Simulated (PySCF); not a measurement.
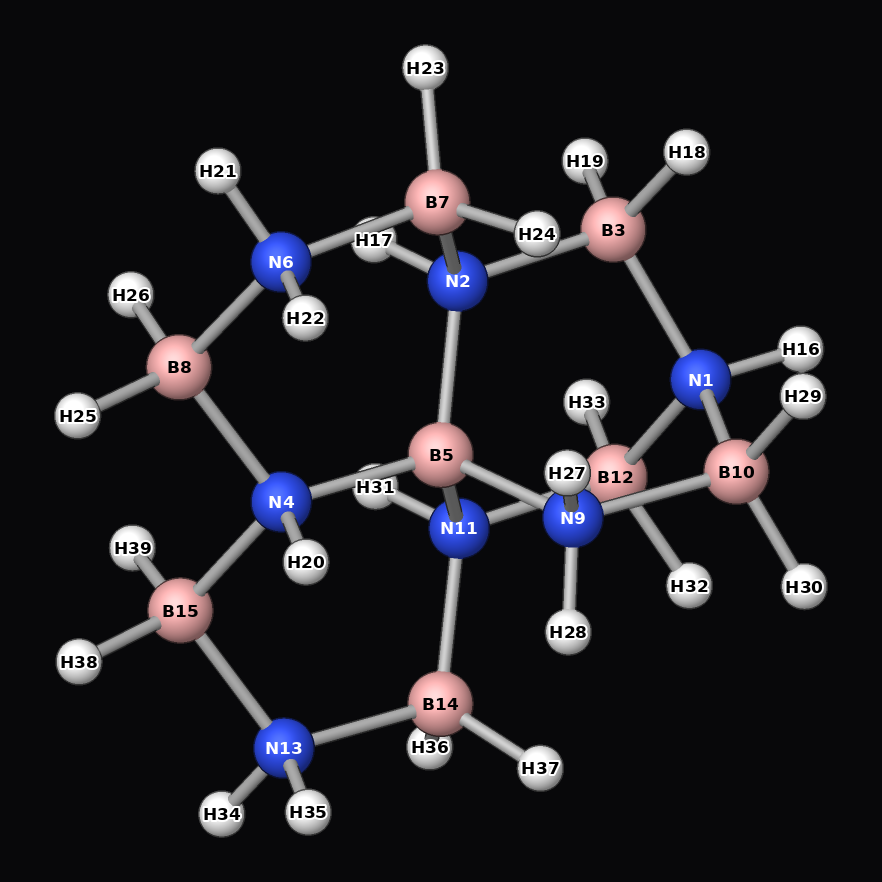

The questions are on Hirshfeld charges. State: charge −1, singlet. Computed geometry: GFN2-xTB optimisation. No frequency run is at hand to confirm it as a minimum. Properties computed with CAM-B3LYP/6-31G*, gas phase (PySCF 2.14.0).

List the Hirshfeld charges.

| atom | value (e) |
| --- | --- |
| N1 | −0.13 |
| N2 | −0.13 |
| B3 | 0.01 |
| N4 | −0.14 |
| B5 | 0.20 |
| N6 | −0.11 |
| B7 | 0.01 |
| B8 | 0.01 |
| N9 | −0.10 |
| B10 | 0.01 |
| N11 | −0.13 |
| B12 | 0.01 |
| N13 | −0.11 |
| B14 | 0.01 |
| B15 | 0.01 |
| H16 | 0.13 |
| H17 | 0.12 |
| H18 | −0.12 |
| H19 | −0.13 |
| H20 | 0.10 |
| H21 | 0.14 |
| H22 | 0.12 |
| H23 | −0.11 |
| H24 | −0.11 |
| H25 | −0.13 |
| H26 | −0.10 |
| H27 | 0.12 |
| H28 | 0.12 |
| H29 | −0.12 |
| H30 | −0.12 |
| H31 | 0.12 |
| H32 | −0.12 |
| H33 | −0.13 |
| H34 | 0.14 |
| H35 | 0.12 |
| H36 | −0.11 |
| H37 | −0.11 |
| H38 | −0.13 |
| H39 | −0.10 |

The geometry is semi-empirical. Around B such bond lengths and angles can be off by a tenth of an ångström or more and by several degrees, and values that hang on the shape move with them.

The PySCF run behind this (39 atoms in its input) took 2.9 min of wall time on one thread of Arm Neoverse N1, with a peak memory of 0.7 GiB. The host was shared with other jobs.
